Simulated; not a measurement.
**Molecular dynamics of MgH₇Cl₂O₁₂ (part 1 of 3)**

- system: MgH₇Cl₂O₁₂ (defect cell, 22 atoms in the cell)
- method: DFT PBEsol, scalar-relativistic, plane waves, PAW, no spin polarisation

The structure derives from an entry of the Crystallography Open Database. It belongs to a series of runs on one base structure; here: dynamics from the start.

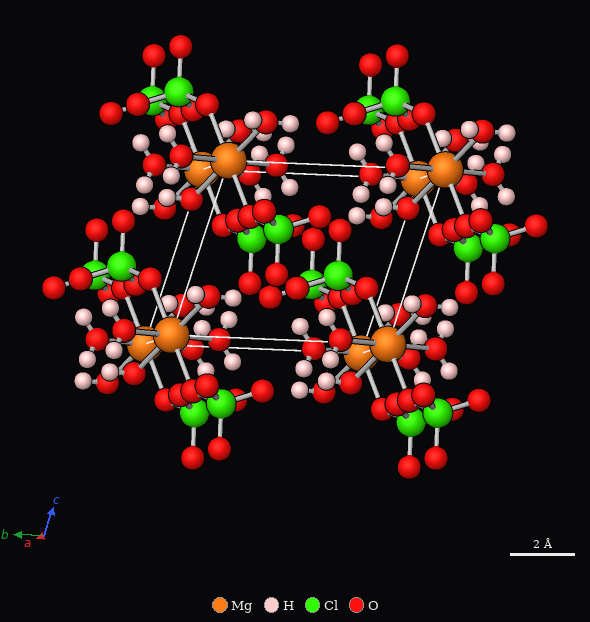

**Figure 1.** The input geometry (ball-and-stick view of the cell of the calculation, seen at an oblique angle).

### Input file
```yaml
crystal:
  lattice:
    - [5.7401, -4.0008, 0.0]
    - [5.7401, 4.0008, 0.0]
    - [-2.254186, 0.0, 5.491658]
  atoms:
    - { symbol: Mg, position: [0.0, 0.0, 0.0] }
    - { symbol: H, position: [0.724, 0.348, 0.121] }
    - { symbol: H, position: [0.652, 0.276, 0.879] }
    - { symbol: H, position: [0.276, 0.652, 0.879] }
    - { symbol: H, position: [0.348, 0.724, 0.121] }
    - { symbol: H, position: [0.975, 0.777, 0.222] }
    - { symbol: H, position: [0.025, 0.223, 0.778] }
    - { symbol: H, position: [0.777, 0.975, 0.222] }
    - { symbol: Cl, position: [0.2974, 0.2974, 0.3935] }
    - { symbol: Cl, position: [0.7026, 0.7026, 0.6065] }
    - { symbol: O, position: [0.1627, 0.1627, 0.3207] }
    - { symbol: O, position: [0.8373, 0.8373, 0.6793] }
    - { symbol: O, position: [0.1863, 0.4779, 0.3056] }
    - { symbol: O, position: [0.5221, 0.8137, 0.6944] }
    - { symbol: O, position: [0.8137, 0.5221, 0.6944] }
    - { symbol: O, position: [0.4779, 0.1863, 0.3056] }
    - { symbol: O, position: [0.3507, 0.3507, 0.6526] }
    - { symbol: O, position: [0.6493, 0.6493, 0.3474] }
    - { symbol: O, position: [0.7487, 0.2513, 0.0] }
    - { symbol: O, position: [0.2513, 0.7487, 0.0] }
    - { symbol: O, position: [0.8987, 0.8987, 0.2218] }
    - { symbol: O, position: [0.1013, 0.1013, 0.7782] }
basis:
  ecutwfc: 420.0
kpoints:
  mp_grid: { grid: [2, 2, 2] }
hamiltonian:
  xc: pbesol
scf:
  occupations: { method: fermi_dirac, width: 0.05 }
  lower_state_search: "off"
md:
  timestep: 0.5
  n_steps: 90
  ensemble: nvt_nose_hoover
  temperature: 1200.0
  initial_velocities: maxwell_boltzmann
  seed: 634673
  nose_hoover: { tau: 50.0, chain_length: 3 }
```

Run as:
```bash
dft run input.yaml --threads 1 --pin off --max-ram 3072MiB --backend cpu --events-out ev --progress --plain --runs-dir out
```

### The program's output
```
Warning: md: disabling space-group detection — thermal motion breaks the input geometry's symmetry, so no spatial operation reduces the k-mesh or symmetrises the density; time reversal is kept, so that k and −k are solved as one point where they differ and the mesh holds both, and exact exchange and, on two spinor components, a DFT+U term hold to it where the run has them: on two components no moment then forms, and a state that bears one, which a typed moment (crystal.atoms[].spin; refused beside efield: under a hybrid functional) reaches, can lie lower, under hf by electronvolts; crystal.symmetry.detect: false (a key that needs symmetry detection or time reversal refuses this as the deck is read) with time_reversal: false beside it drops time reversal too
Engine: dft, x86_64-unknown-linux-gnu
Pseudopotentials: kind: paw
Pseudopotential: Mg, paw, valence charge 10, recommended cutoff 420 eV (normal), Mg.paw
Pseudopotential: H, paw, valence charge 1, recommended cutoff 420 eV (normal), H.paw
Pseudopotential: Cl, paw, valence charge 7, recommended cutoff 420 eV (normal), Cl.paw
Pseudopotential: O, paw, valence charge 6, recommended cutoff 420 eV (normal), O.paw
Functional definition: PBEsol
  exchange = pbesol_x
  correlation = pbesol_c
Crystal: 22 atoms, lattice volume = 252.232 Å³
Basis set: ecut = 420 eV, 4941 PW (Γ), exchange–correlation on 96×96×80 points (8 copies of the dense FFT grid, shifted against one another)
Bands: 74, of which v1, the nominal top of the filled ones, is band 52 counted from 1 (51 counted from 0)
Symmetry: 1 space group operations
k-points: 8
Non-local potential: Mg, projectors of the file, l = 0: 3, l = 1: 2, l = 2: 1
Non-local potential: H, projectors of the file, l = 0: 2, l = 1: 1
Non-local potential: Cl, projectors of the file, l = 0: 2, l = 1: 2, l = 2: 2
Non-local potential: O, projectors of the file, l = 0: 2, l = 1: 2, l = 2: 1
PAW form: soft (Blöchl's): semilocal exchange-correlation on the pseudo side does not see the compensation charge
PAW frozen core: Mg, regenerated for the run's functional, and the local potential with it (the file was generated under x = pbe(κ = 0.804, μ = 0.2195149727645171), c = pbe(β = 0.06672455060314922))
PAW frozen core: Cl, regenerated for the run's functional, and the local potential with it (the file was generated under x = pbe(κ = 0.804, μ = 0.2195149727645171), c = pbe(β = 0.06672455060314922))
PAW frozen core: O, regenerated for the run's functional, and the local potential with it (the file was generated under x = pbe(κ = 0.804, μ = 0.2195149727645171), c = pbe(β = 0.06672455060314922))
PAW one-centre angular grid: Mg, 110 points (default); XC on 64 Gauss nodes
PAW one-centre angular grid: H, 110 points (default); XC on 64 Gauss nodes
PAW one-centre angular grid: Cl, 110 points (default); XC on 64 Gauss nodes
PAW one-centre angular grid: O, 110 points (default); XC on 64 Gauss nodes
Initial density: superposition of atomic densities (neutral atoms: chi_scale 0, normalization atom), corrected by the library's trained network
Initial wavefunctions: pseudopotential atomic-orbital guess
Functional: x = pbesol(κ = 0.804, μ = 0.12345679012345678), c = pbesol(β = 0.046)
SCF iter   1: F=—  HF=-10853.064685 eV  |F-HF|=—  |Δ(HF+E_count)|=         —  Δρ=3.01e-2  dr2=2.70e0  ethr=1.77e-3  ⟨swp⟩=6.2  Hψ=2837  notcnv=0  defer=17
preconditioner: auto → LDOS  [metal: Δε(μ)=0.014 eV  Ē_g=17.393 eV  σ=0.050 eV  W_gap=0.07  n_scr=52 (ndim 8)  ℏωp=22.3 eV  f_vac=0.245  D(μ)=9.65/eV (n_scr^D=76)  β→1.0]
SCF iter   2: F=—  HF=-10852.591571 eV  |F-HF|=—  |Δ(HF+E_count)|=   4.73e-1  Δρ=2.46e-2  dr2=1.59e0  ethr=1.77e-3  ⟨swp⟩=2.9  Hψ=976  notcnv=0  defer=109
SCF iter   3: F=—  HF=-10852.574431 eV  |F-HF|=—  |Δ(HF+E_count)|=   1.71e-2  Δρ=1.98e-2  dr2=1.31e0  ethr=1.55e-3  ⟨swp⟩=2.0  Hψ=983  notcnv=0  defer=109
SCF iter   4: F=—  HF=-10852.531866 eV  |F-HF|=—  |Δ(HF+E_count)|=   4.26e-2  Δρ=2.87e-2  dr2=3.59e0  ethr=1.27e-3  ⟨swp⟩=2.0  Hψ=826  notcnv=0  defer=109  recentre
SCF iter   5: F=—  HF=-10852.479976 eV  |F-HF|=—  |Δ(HF+E_count)|=   5.19e-2  Δρ=1.43e-2  dr2=6.87e-1  ethr=1.27e-3  ⟨swp⟩=2.0  Hψ=755  notcnv=0  defer=109
SCF iter   6: F=—  HF=-10852.470475 eV  |F-HF|=—  |Δ(HF+E_count)|=   9.50e-3  Δρ=1.39e-2  dr2=6.67e-1  ethr=6.67e-4  ⟨swp⟩=2.0  Hψ=549  notcnv=0  defer=109
SCF iter   7: F=—  HF=-10852.454183 eV  |F-HF|=—  |Δ(HF+E_count)|=   1.63e-2  Δρ=6.27e-3  dr2=9.37e-2  ethr=6.48e-4  ⟨swp⟩=1.0  Hψ=688  notcnv=0  defer=109
SCF iter   8: F=—  HF=-10852.450558 eV  |F-HF|=—  |Δ(HF+E_count)|=   3.63e-3  Δρ=2.14e-3  dr2=1.19e-2  ethr=9.10e-5  ⟨swp⟩=1.0  Hψ=481  notcnv=0  defer=109
SCF iter   9: F=—  HF=-10852.450248 eV  |F-HF|=—  |Δ(HF+E_count)|=   3.10e-4  Δρ=1.63e-3  dr2=1.29e-2  ethr=1.16e-5  ⟨swp⟩=1.0  Hψ=481  notcnv=0  defer=109
SCF iter  10: F=—  HF=-10852.449764 eV  |F-HF|=—  |Δ(HF+E_count)|=   4.84e-4  Δρ=1.06e-3  dr2=3.27e-3  ethr=1.16e-5  ⟨swp⟩=1.5  Hψ=485  notcnv=0  defer=109
SCF iter  11: F=—  HF=-10852.449647 eV  |F-HF|=—  |Δ(HF+E_count)|=   1.17e-4  Δρ=3.75e-4  dr2=4.01e-4  ethr=3.18e-6  ⟨swp⟩=1.5  Hψ=485  notcnv=0  defer=109
SCF iter  12: F=—  HF=-10852.449677 eV  |F-HF|=—  |Δ(HF+E_count)|=   2.98e-5  Δρ=2.63e-4  dr2=1.93e-4  ethr=3.89e-7  ⟨swp⟩=2.0  Hψ=727  notcnv=0  defer=109
SCF iter  13: F=—  HF=-10852.449671 eV  |F-HF|=—  |Δ(HF+E_count)|=   5.59e-6  Δρ=1.70e-4  dr2=1.04e-4  ethr=1.87e-7  ⟨swp⟩=1.0  Hψ=481  notcnv=0  defer=109
SCF iter  14: F=—  HF=-10852.449669 eV  |F-HF|=—  |Δ(HF+E_count)|=   1.73e-6  Δρ=8.64e-5  dr2=2.17e-5  ethr=1.01e-7  ⟨swp⟩=1.0  Hψ=481  notcnv=0  defer=109
SCF iter  15: F=—  HF=-10852.449826 eV  |F-HF|=—  |Δ(HF+E_count)|=   1.57e-4  Δρ=4.35e-5  dr2=6.12e-6  ethr=2.11e-8  ⟨swp⟩=2.1  Hψ=788  notcnv=0  defer=109
SCF iter  16: F=—  HF=-10852.449826 eV  |F-HF|=—  |Δ(HF+E_count)|=   4.38e-7  Δρ=2.02e-5  dr2=1.10e-6  ethr=5.94e-9  ⟨swp⟩=2.0  Hψ=722  notcnv=0  defer=109
SCF iter  17: F=—  HF=-10852.449826 eV  |F-HF|=—  |Δ(HF+E_count)|=   1.00e-7  Δρ=1.25e-5  dr2=3.50e-7  ethr=1.07e-9  ⟨swp⟩=2.0  Hψ=803  notcnv=0  defer=109
SCF iter  18: F=—  HF=-10852.449826 eV  |F-HF|=—  |Δ(HF+E_count)|=   2.00e-8  Δρ=4.79e-6  dr2=5.47e-8  ethr=3.40e-10  ⟨swp⟩=1.4  Hψ=568  notcnv=0  defer=109
SCF iter  19: F=—  HF=-10852.449826 eV  |F-HF|=—  |Δ(HF+E_count)|=  9.19e-10  Δρ=3.09e-6  dr2=2.63e-8  ethr=2.14e-11  ⟨swp⟩=4.5  Hψ=1873  notcnv=0
SCF iter  20: F=-10852.449826 eV  HF=-10852.449826 eV  |F-HF|=7.42e-9  |Δ(HF+E_count)|=  4.93e-10  Δρ=2.13e-6  dr2=9.65e-9  ethr=2.14e-11  ⟨swp⟩=4.0  Hψ=1564  notcnv=0
SCF 1 converged in 20 iterations: F = -10852.449826 eV  dr2 = 9.65e-9
  greatest PAW one-centre occupation: 1.000 electrons in one spin orbital (limit 2), on the Mg atom at site 0 (counted from 0), in its partial waves of l = 0
md step     0: t =     0.00 fs  T =  1200.0 K  F+E_penalty+E_count = -10852.44982572 eV  E_kin = 3.257352 eV  conserved = -10849.19247375 eV  (20 SCF iters)
Initial density: handed on by an earlier stage of this run
Initial wavefunctions: those handed on with the density
iter 1 solved again at ethr=7.42e-5 eV; its pass at ethr=3.10e-3 eV (dr2=7.65e-2 eV) is discarded
SCF iter   1: F=—  HF=-10853.167111 eV  |F-HF|=—  |Δ(HF+E_count)|=         —  Δρ=6.83e-3  dr2=8.04e-2  ethr=7.42e-5  ⟨swp⟩=3.5  Hψ=2669  notcnv=0
preconditioner: auto → LDOS  [metal: Δε(μ)=0.015 eV  Ē_g=17.435 eV  σ=0.050 eV  W_gap=0.07  n_scr=52 (ndim 8)  ℏωp=22.3 eV  f_vac=0.236  D(μ)=12.33/eV (n_scr^D=114)  β→1.0]
[...]
md step     1: t =     0.50 fs  T =  1441.2 K  F+E_penalty+E_count = -10853.15606502 eV  E_kin = 3.911975 eV  conserved = -10849.24406996 eV  (13 SCF iters)
[... from here on the SCF iterations and repeated set-up lines of each step are left out, up to the last step ...]
md step     2: t =     1.00 fs  T =  2074.5 K  F+E_penalty+E_count = -10854.97449089 eV  E_kin = 5.631233 eV  conserved = -10849.34296346 eV  (16 SCF iters)
md step     3: t =     1.50 fs  T =  2583.3 K  F+E_penalty+E_count = -10856.39189402 eV  E_kin = 7.012316 eV  conserved = -10849.37800792 eV  (16 SCF iters)
md step     4: t =     2.00 fs  T =  2701.3 K  F+E_penalty+E_count = -10856.69136854 eV  E_kin = 7.332450 eV  conserved = -10849.35433277 eV  (17 SCF iters)
md step     5: t =     2.50 fs  T =  2477.6 K  F+E_penalty+E_count = -10856.05142810 eV  E_kin = 6.725404 eV  conserved = -10849.31680027 eV  (11 SCF iters)
md step     6: t =     3.00 fs  T =  2078.9 K  F+E_penalty+E_count = -10854.94602559 eV  E_kin = 5.643188 eV  conserved = -10849.28824480 eV  (9 SCF iters)
md step     7: t =     3.50 fs  T =  1651.5 K  F+E_penalty+E_count = -10853.77431941 eV  E_kin = 4.482895 eV  conserved = -10849.27169124 eV  (9 SCF iters)
md step     8: t =     4.00 fs  T =  1287.0 K  F+E_penalty+E_count = -10852.78113898 eV  E_kin = 3.493610 eV  conserved = -10849.26343098 eV  (9 SCF iters)
md step     9: t =     4.50 fs  T =  1033.9 K  F+E_penalty+E_count = -10852.09388303 eV  E_kin = 2.806516 eV  conserved = -10849.25976130 eV  (8 SCF iters)
md step    10: t =     5.00 fs  T =   914.3 K  F+E_penalty+E_count = -10851.77093966 eV  E_kin = 2.481898 eV  conserved = -10849.25855450 eV  (13 SCF iters)
md step    11: t =     5.50 fs  T =   935.7 K  F+E_penalty+E_count = -10851.83187321 eV  E_kin = 2.539789 eV  conserved = -10849.25897160 eV  (9 SCF iters)
md step    12: t =     6.00 fs  T =  1095.1 K  F+E_penalty+E_count = -10852.26972377 eV  E_kin = 2.972674 eV  conserved = -10849.26116674 eV  (6 SCF iters)
md step    13: t =     6.50 fs  T =  1379.0 K  F+E_penalty+E_count = -10853.04880999 eV  E_kin = 3.743297 eV  conserved = -10849.26629957 eV  (8 SCF iters)
md step    14: t =     7.00 fs  T =  1756.5 K  F+E_penalty+E_count = -10854.08819051 eV  E_kin = 4.767922 eV  conserved = -10849.27668587 eV  (9 SCF iters)
md step    15: t =     7.50 fs  T =  2168.2 K  F+E_penalty+E_count = -10855.23033558 eV  E_kin = 5.885449 eV  conserved = -10849.29532276 eV  (10 SCF iters)
md step    16: t =     8.00 fs  T =  2514.3 K  F+E_penalty+E_count = -10856.20573097 eV  E_kin = 6.824954 eV  conserved = -10849.32304813 eV  (11 SCF iters)
md step    17: t =     8.50 fs  T =  2660.0 K  F+E_penalty+E_count = -10856.64017858 eV  E_kin = 7.220402 eV  conserved = -10849.35151635 eV  (12 SCF iters)
md step    18: t =     9.00 fs  T =  2493.6 K  F+E_penalty+E_count = -10856.20556787 eV  E_kin = 6.768696 eV  conserved = -10849.35647369 eV  (11 SCF iters)
md step    19: t =     9.50 fs  T =  2052.3 K  F+E_penalty+E_count = -10854.97753443 eV  E_kin = 5.570813 eV  conserved = -10849.31432163 eV  (13 SCF iters)
md step    20: t =    10.00 fs  T =  1603.0 K  F+E_penalty+E_count = -10853.70659974 eV  E_kin = 4.351300 eV  conserved = -10849.25252385 eV  (16 SCF iters)
md step    21: t =    10.50 fs  T =  1468.9 K  F+E_penalty+E_count = -10853.34397943 eV  E_kin = 3.987273 eV  conserved = -10849.24487771 eV  (11 SCF iters)
md step    22: t =    11.00 fs  T =  1695.7 K  F+E_penalty+E_count = -10854.02095491 eV  E_kin = 4.602965 eV  conserved = -10849.29658572 eV  (12 SCF iters)
md step    23: t =    11.50 fs  T =  2033.8 K  F+E_penalty+E_count = -10854.98688889 eV  E_kin = 5.520547 eV  conserved = -10849.33319786 eV  (12 SCF iters)
md step    24: t =    12.00 fs  T =  2249.6 K  F+E_penalty+E_count = -10855.58992670 eV  E_kin = 6.106356 eV  conserved = -10849.33612965 eV  (13 SCF iters)
md step    25: t =    12.50 fs  T =  2265.9 K  F+E_penalty+E_count = -10855.64137929 eV  E_kin = 6.150803 eV  conserved = -10849.32700216 eV  (10 SCF iters)
md step    26: t =    13.00 fs  T =  2097.9 K  F+E_penalty+E_count = -10855.18591100 eV  E_kin = 5.694569 eV  conserved = -10849.31113160 eV  (11 SCF iters)
md step    27: t =    13.50 fs  T =  1808.3 K  F+E_penalty+E_count = -10854.39753001 eV  E_kin = 4.908585 eV  conserved = -10849.29304250 eV  (12 SCF iters)
md step    28: t =    14.00 fs  T =  1481.0 K  F+E_penalty+E_count = -10853.50820045 eV  E_kin = 4.020031 eV  conserved = -10849.27857986 eV  (9 SCF iters)
md step    29: t =    14.50 fs  T =  1189.4 K  F+E_penalty+E_count = -10852.71891398 eV  E_kin = 3.228603 eV  conserved = -10849.26941612 eV  (12 SCF iters)
md step    30: t =    15.00 fs  T =   983.1 K  F+E_penalty+E_count = -10852.16324052 eV  E_kin = 2.668521 eV  conserved = -10849.26460910 eV  (14 SCF iters)
md step    31: t =    15.50 fs  T =   888.8 K  F+E_penalty+E_count = -10851.91335482 eV  E_kin = 2.412610 eV  conserved = -10849.26276777 eV  (8 SCF iters)
md step    32: t =    16.00 fs  T =   916.7 K  F+E_penalty+E_count = -10851.99699489 eV  E_kin = 2.488458 eV  conserved = -10849.26308364 eV  (7 SCF iters)
md step    33: t =    16.50 fs  T =  1064.3 K  F+E_penalty+E_count = -10852.40814759 eV  E_kin = 2.888933 eV  conserved = -10849.26566801 eV  (10 SCF iters)
md step    34: t =    17.00 fs  T =  1315.4 K  F+E_penalty+E_count = -10853.10533698 eV  E_kin = 3.570471 eV  conserved = -10849.27164807 eV  (9 SCF iters)
md step    35: t =    17.50 fs  T =  1634.9 K  F+E_penalty+E_count = -10853.99619829 eV  E_kin = 4.437860 eV  conserved = -10849.28302607 eV  (9 SCF iters)
md step    36: t =    18.00 fs  T =  1959.9 K  F+E_penalty+E_count = -10854.91197938 eV  E_kin = 5.319964 eV  conserved = -10849.30158814 eV  (10 SCF iters)
md step    37: t =    18.50 fs  T =  2194.7 K  F+E_penalty+E_count = -10855.59139518 eV  E_kin = 5.957428 eV  conserved = -10849.32534690 eV  (14 SCF iters)
md step    38: t =    19.00 fs  T =  2231.1 K  F+E_penalty+E_count = -10855.72786600 eV  E_kin = 6.056200 eV  conserved = -10849.34268250 eV  (14 SCF iters)
md step    39: t =    19.50 fs  T =  2015.5 K  F+E_penalty+E_count = -10855.15384371 eV  E_kin = 5.470864 eV  conserved = -10849.33349059 eV  (12 SCF iters)
md step    40: t =    20.00 fs  T =  1641.0 K  F+E_penalty+E_count = -10854.11424448 eV  E_kin = 4.454436 eV  conserved = -10849.29199146 eV  (16 SCF iters)
```

Time and hardware: the PBEsol dynamics run behind this (22 atoms in its input) needed 12 min of wall time on one thread of Intel Xeon Platinum 8259CL (Skylake/Cascade Lake), with a peak memory of 0.69 GiB. The host was shared, and the program was a development build.
